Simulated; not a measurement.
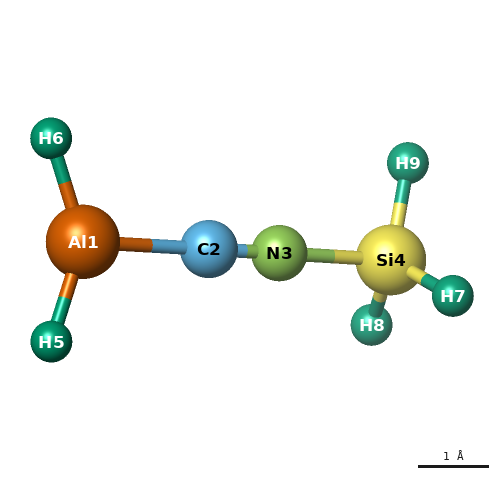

Orthographic view with a scale bar. State: charge +1, singlet. The geometry was computed by an optimisation with PBE0-D4/def2-TZVP. No frequency run is at hand to confirm it as a minimum.

Write Cartesian coordinates in Å in the frame of the picture: x to the right, y up, z towards the viewer, origin at the mean of the atomic positions.

```xyz
9
CH5AlNSi
Al  -2.48   0.15   1.32
C   -0.67   0.04   0.35
N    0.35  -0.02  -0.19
Si   1.95  -0.11  -1.04
H   -2.93  -1.29   1.72
H   -2.94   1.63   1.40
H    2.84  -0.63   0.01
H    1.67  -1.05  -2.14
H    2.20   1.28  -1.44
```

The PBE0-D4/def2-TZVP run behind this (9 atoms in its input) took 26 s of wall time on 2 threads of Intel Xeon Platinum 8259CL. The host was shared, and the program was a development build.
